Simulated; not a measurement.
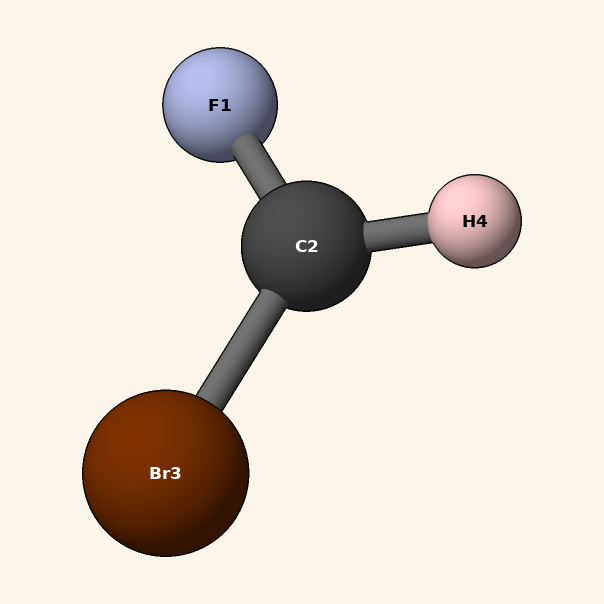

The questions are on Mulliken charges. Charge +1, singlet. Computed geometry: PBE-D4/def2-SVP optimisation. No frequency run is at hand to confirm it as a minimum. Level of theory: RKS PBE-D4/def2-SVP.

Give the Mulliken charges atom by atom.

| atom | value (e) |
| --- | --- |
| F1 | 0.09 |
| C2 | 0.26 |
| Br3 | 0.44 |
| H4 | 0.21 |

Mulliken values depend strongly on the basis set and can even reverse the polarity of a bond.

The run behind this (4 atoms in its input) took 21 s of wall time on 2 threads of AMD EPYC 7571. The host was shared, and the program was a development build.
